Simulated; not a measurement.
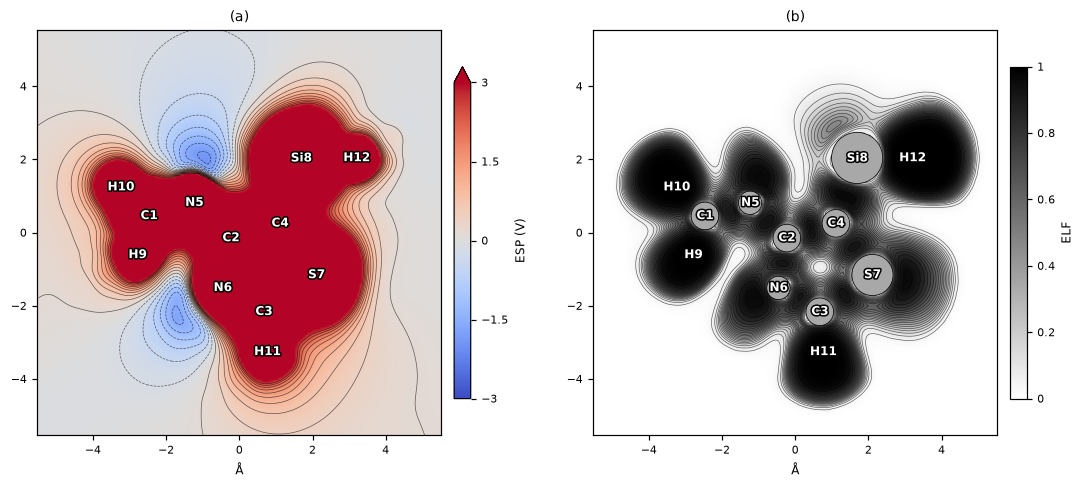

The picture shows: C₄H₆N₂SSi (SMILES C=Nc1ncsc1[SiH3]). (a) electrostatic potential; (b) ELF on the plane of atoms C2, C4 and S7. Grey discs cover the atomic cores in the ELF map.

Geometry: PBE-D3(BJ)/def2-SVP.

Theory: isolated molecule in a Gaussian basis; Kohn-Sham density functional theory, functional PBE0.

```xyz
14

C     2.9637    2.6988    2.6643
C     1.3740    1.1075    2.1010
C     1.6605   -0.9170    1.2711
C     0.0224    0.7528    2.0232
N     1.7261    2.3634    2.5902
N     2.2807    0.1571    1.6742
S    -0.0923   -0.8503    1.3823
Si   -1.4066    1.8604    2.5382
H     3.7916    2.0247    2.3513
H     3.2171    3.7015    3.0563
H     2.1592   -1.8186    0.8836
H    -2.6861    1.1066    2.2966
H    -1.4192    3.1173    1.7184
H    -1.3088    2.2003    3.9966
```

Q: Interpret the plot.

A: The section cuts through C, N, S, Si and H sites.
C–N (1.28 Å): the ELF peaks at about 0.90 between the atoms, as expected for localised, covalent bonding.
C–C (1.40 Å): the ELF peaks at about 0.95 between the atoms: localised, covalent bonding.
C–S (1.73 Å): the ELF peaks at about 0.90 between the atoms, as expected for localised, covalent bonding.
C–Si (1.88 Å): the ELF peaks at about 0.95 between the atoms: a shared electron pair.
C–H (1.10 Å): the ELF climbs to about 1 towards the hydrogen, as it does in any bond to H; a covalent bond by its length.
The ELF also peaks beside N6, S7 and N5, away from the bonds: lone-pair regions.
Outside the dense part of the molecule the potential is most negative (−1.9 V) near N5.

The run behind this (14 atoms in its input) took 8.1 s (wall time) on 4 threads of Arm Neoverse V1. Launch command: `dft run input.yaml --threads 4 --pin off --max-ram 7830MiB --events-out events.jsonl --progress --plain --runs-dir runs`. The host was shared with other jobs. The program was a development build.
